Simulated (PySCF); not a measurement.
**BeCl (doublet): density, localisation and related maps**

```xyz
2

Be    0.0000    0.0000   -1.4359
Cl    0.0000    0.0000    0.3701
```

The calculation used PySCF, PBE0/pcseg-2, non-relativistic, at a bond length of 1.806 Å.

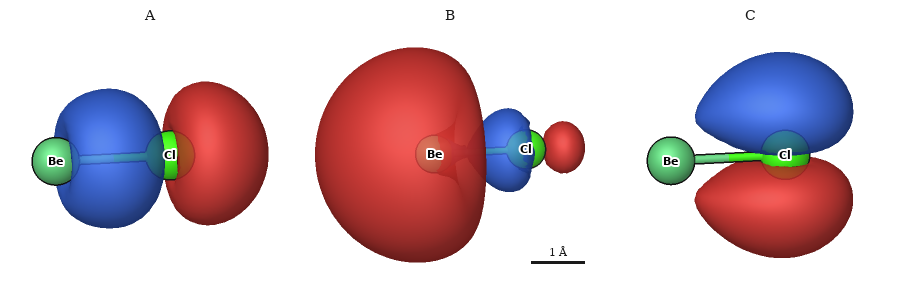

Figure 1. Three frontier β-spin orbitals, each drawn at the value that holds 80 % of its norm (red and blue are the two phases), in no order; of a degenerate pair one member is drawn.

Name the orbitals and rank them from lowest to highest energy.

Answer. Orbital A: σ, occupied in this spin, −11.36 eV; mainly on Cl (80 %).
Orbital C: π, occupied in this spin, −9.68 eV; mainly on Cl (95 %).
Orbital B: σ, empty in this spin, −2.15 eV; mainly on Be (100 %).

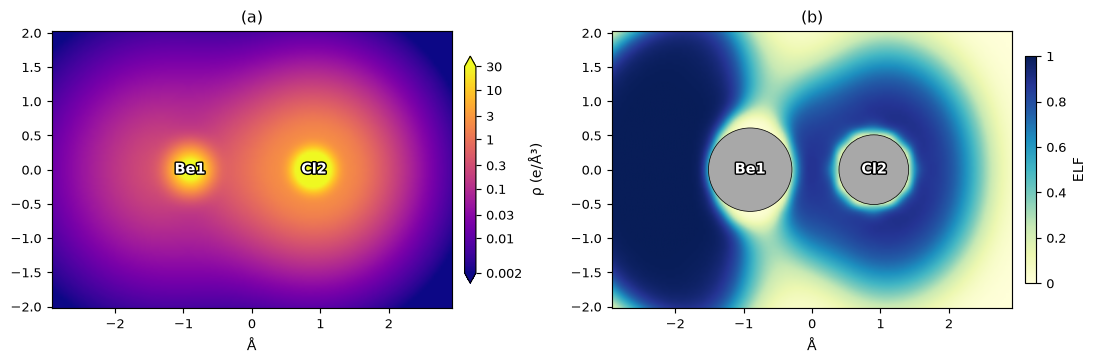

Figure 2. (a) electron density; (b) ELF on a plane that holds the molecular axis. Grey discs cover the atomic cores in the ELF map.

What do the fields say about this system?

Answer.
- Atoms in the plane: Be and Cl.
- Be–Cl (1.81 Å): the density is about 1.1 e/Å³ at the midpoint; the ELF peaks at about 0.90 in the valence shell of Cl, 0.9 Å from its nucleus, and is about 0.90 at the midpoint.
- The ELF also peaks beside Cl2, away from the bonds: non-bonding electrons, paired or unpaired.

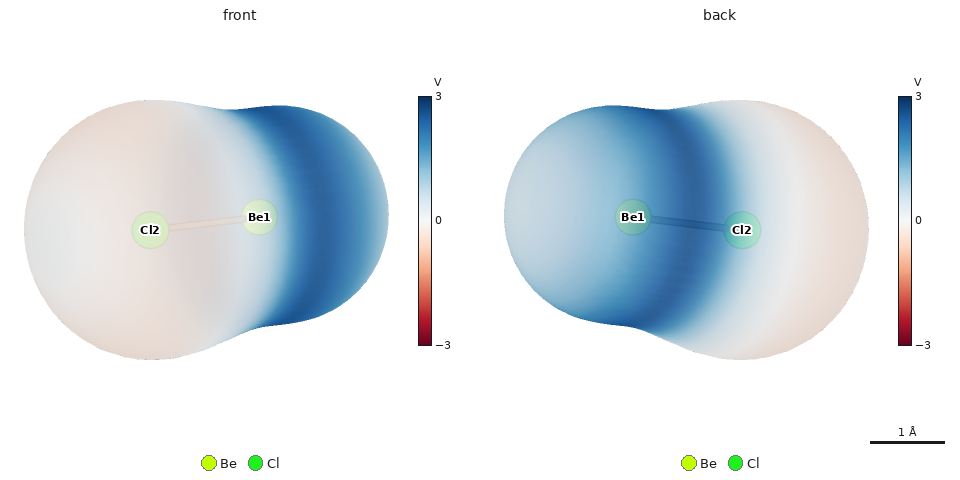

Figure 3. The electrostatic potential painted on the density surface at 0.004 e/bohr³, seen from the front and from behind; red is negative and blue positive.

Where is the surface potential most negative and most positive?

Answer. The most negative region (about −0.3 V) lies over Cl2, the most positive (about +2.6 V, or +60 kcal/mol for a unit charge) over Be1.
